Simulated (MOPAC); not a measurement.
# C4H5F (SMILES C=C=C(C)F): PM6-ORG (COSMO dichloromethane)

We compute a structure relaxation of C4H5F. 

Program for the calculation: MOPAC 23.2.5.

5 further runs of the same task are left out: 2 that didn't finish, 3 set aside as unsound or not needed.

## (1) The structure to begin with

C4H5F: 10 atoms, total charge 0, spin state singlet. As SMILES, `C=C=C(C)F`. The run starts from this shape.

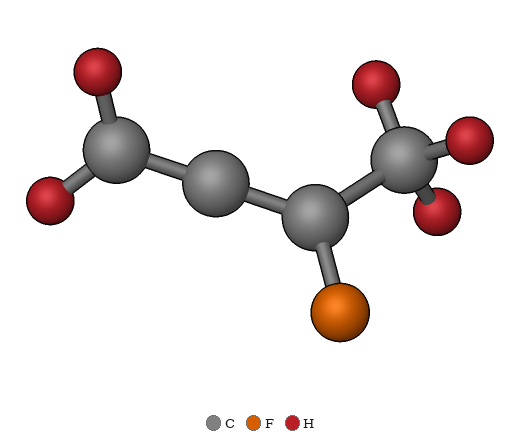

Viewed from a chosen angle; carbon grey, fluorine orange, hydrogen red.

## (2) A structure relaxation at PM6-ORG (COSMO dichloromethane)

mol.mop

```
EPS=8.93 CYCLES=200 XYZ MOZYME PM6-ORG AUX(PRECISION=6) THREADS=1


C   1.02003 1 -0.05307 1  0.06209 1
C   2.31775 1 -0.05142 1  0.10489 1
C   3.61855 1 -0.04886 1  0.13920 1
C   4.43684 1  0.02983 1  1.38346 1
F   4.27856 1 -0.12035 1 -1.04011 1
H   0.48709 1  0.69119 1 -0.51855 1
H   0.44938 1 -0.81378 1  0.58206 1
H   3.81311 1  0.08659 1  2.28133 1
H   5.07745 1  0.91630 1  1.35329 1
H   5.07706 1 -0.85364 1  1.46494 1
```

Started as:

```bash
obabel -:"C=C=C(C)F" --gen3d -omop -xk "EPS=8.93 CYCLES=200 XYZ MOZYME PM6-ORG AUX(PRECISION=6) THREADS=1" -O mol.mop
mopac mol.mop
```

mol.out:

```text
MOPAC v23.2.5
PM6-ORG CALCULATION RESULTS
[...]
           Empirical Formula: C4 H5 F  =    10 atoms
      MOLECULAR POINT GROUP   :   C1
[...]
 CYCLE:     1 TIME:   0.012 TIME LEFT:  2.00D  GRAD.:   237.749 HEAT: -3.421912
[...]
 CYCLE:    28 TIME:   0.004 TIME LEFT:  2.00D  GRAD.:     0.464 HEAT: -14.98968
[...]
     SCF FIELD WAS ACHIEVED
[...]
          FINAL HEAT OF FORMATION =        -14.98974 KCAL/MOL =     -62.71708 KJ/MOL
          VAN DER WAALS AREA      =        115.61 SQUARE ANGSTROMS
          DIELECTRIC ENERGY       =         -0.08521 EV
          COSMO AREA              =        115.61 SQUARE ANGSTROMS
          COSMO VOLUME            =         96.98 CUBIC ANGSTROMS
          GRADIENT NORM           =          0.46405          =       0.14675 PER ATOM
          NO. OF FILLED LEVELS    =         14
          MOLECULAR WEIGHT        =         72.0819         POINT GROUP:  C1
[...]
                             CARTESIAN COORDINATES
   1    C        0.968507174    -0.048612854     0.029566163
   2    C        2.287665311    -0.048841474     0.093909417
   3    C        3.606952036    -0.056546541     0.170871029
   4    C        4.485178924     0.072187703     1.358141548
   5    F        4.296948680    -0.198339688    -0.981389597
   6    H        0.403588027     0.868469780    -0.104478581
   7    H        0.395782794    -0.967027297     0.112727619
   8    H        3.908885720     0.131018787     2.291856699
   9    H        5.106488611     0.976954487     1.294824700
  10    H        5.164391503    -0.788131068     1.441450205
           Empirical Formula: C4 H5 F  =    10 atoms
              NET ATOMIC CHARGES AND DIPOLE CONTRIBUTIONS
  ATOM NO.   TYPE          CHARGE      No. of ELECS.   s-Pop       p-Pop
    1          C          -0.005268        4.0053     1.02475     2.98051
    2          C          -0.183947        4.1839     1.06754     3.11641
    3          C           0.235312        3.7647     1.02776     2.73693
    4          C          -0.180199        4.1802     0.97771     3.20248
    5          F          -0.272638        7.2726     1.97819     5.29445
    6          H           0.077797        0.9222     0.92220
    7          H           0.077785        0.9222     0.92222
    8          H           0.084951        0.9150     0.91505
    9          H           0.082904        0.9171     0.91710
   10          H           0.083303        0.9167     0.91670
 DIPOLE           X         Y         Z       TOTAL
 POINT-CHG.    -1.485     0.268     2.250     2.709
 HYBRID         0.213    -0.043    -0.352     0.413
 SUM           -1.272     0.225     1.898     2.296
[...]
 * JOB ENDED NORMALLY *
[...]
```

It took 0.2 s on 1 thread of Intel Xeon 6975P-C (Granite Rapids), shared host.

Step by step:

```csv
step,energy from the first frame kept (eV),largest force (eV/Å)
0,0.0000,7.3336
2,-0.1691,5.2547
4,-0.2313,0.9685
6,-0.2818,1.1267
8,-0.3846,1.1746
10,-0.4400,2.3596
12,-0.4634,1.3090
14,-0.4777,1.1389
16,-0.4907,0.9043
18,-0.4954,0.2718
20,-0.4999,0.1687
22,-0.5008,0.1827
24,-0.5013,0.0505
26,-0.5016,0.0335
27,-0.5016,0.0141
```

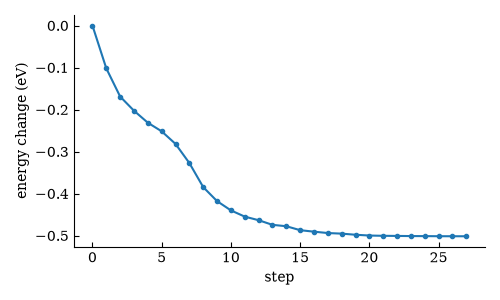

Energy along the run.

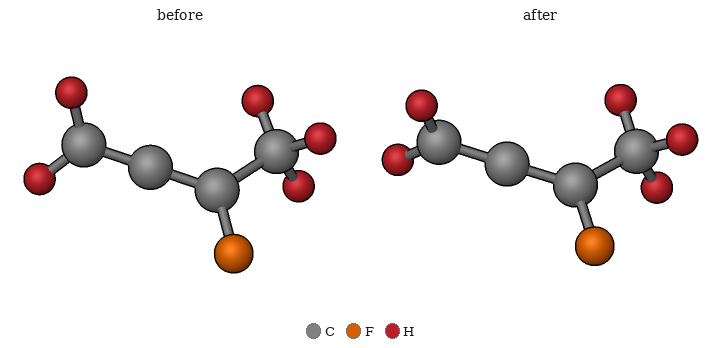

Before and after, at one scale.

After the run. Bond lengths: C1–C2 1.321 Å, C2–C3 1.322 Å, C3–C4 1.482 Å, C3–F5 1.351 Å, C1–H6 1.085 Å, C1–H7 1.086 Å, C4–H8 1.099 Å, C4–H9 1.099 Å, C4–H10 1.099 Å. Some angles: C1–C2–C3 179.4°, C2–C3–C4 129.6°, C2–C3–F5 117.4°, C4–C3–F5 112.9°, C2–C1–H6 121.7°, C2–C1–H7 121.5°, C3–C4–H8 112.0°, C3–C4–H9 111.1°, C3–C4–H10 111.0°, H6–C1–H7 116.7°.

## (3) Outcome

At PM6-ORG (COSMO dichloromethane):

| quantity | value |
| --- | --- |
| heat of formation | -15.0 kcal/mol |

In words: At the final geometry: Bond lengths: C1–C2 1.321 Å, C2–C3 1.322 Å, C3–C4 1.482 Å, C3–F5 1.351 Å, C1–H6 1.085 Å, C1–H7 1.086 Å, C4–H8 1.099 Å, C4–H9 1.099 Å, C4–H10 1.099 Å. Some angles: C1–C2–C3 179.4°, C2–C3–C4 129.6°, C2–C3–F5 117.4°, C4–C3–F5 112.9°, C2–C1–H6 121.7°, C2–C1–H7 121.5°, C3–C4–H8 112.0°, C3–C4–H9 111.1°, C3–C4–H10 111.0°, H6–C1–H7 116.7°. The optimisation took 27 steps and changed the energy by -0.502 eV.
